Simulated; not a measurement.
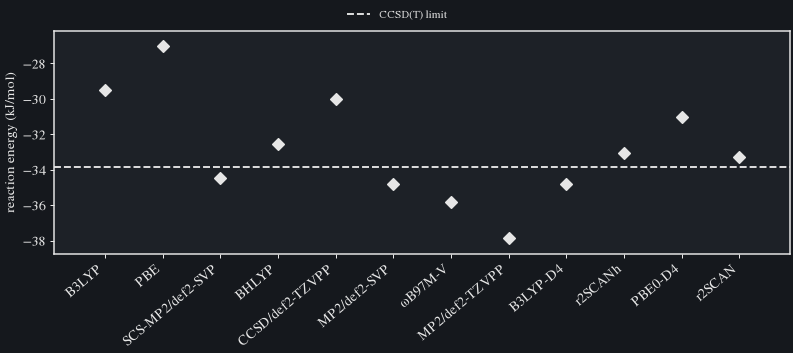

Electronic reaction energy of Ge₂SiH₈ ([GeH3][SiH2][GeH3]) + CH₄S (CS) → CH₈GeSSi (CS[SiH2][GeH3]) + GeH₄ ([GeH4]) (SMILES in brackets) at several levels (functionals in def2-TZVPP unless a basis is named), isolated molecules at PBE0-D4 triple-zeta geometries, minima by their frequencies, no zero-point or thermal terms. The line is frozen-core CCSD(T) at the basis limit (MP2 extrapolated from triple and quadruple zeta, plus CCSD(T) less MP2 in a smaller set). No dispersion term is added to B3LYP, PBE, BHLYP, r2SCANh and r2SCAN. The distance of SCS-MP2/def2-SVP, CCSD/def2-TZVPP, MP2/def2-SVP and MP2/def2-TZVPP to the limit includes basis error.

> What do zero-point energy and temperature add?

Zero-point change −1.0 kJ/mol; at 298.15 K and 1 bar the CCSD(T) limit plus thermal terms gives an enthalpy of reaction of −34.8 and a free energy of −28.4 kJ/mol (harmonic PBE0-D4 modes, ideal gas).

> Which level comes closest to the line (CCSD(T) limit), and which misses most?

Closest SCS-MP2/def2-SVP (−34.5 kJ/mol) and r2SCAN (−33.3 kJ/mol), against −33.9 kJ/mol; farthest PBE (−27.0 kJ/mol).

Caveats: no scalar relativity up to krypton; outer-core shells are correlated without core-valence functions, which makes the correlated values less sure; one conformer of each flexible molecule.
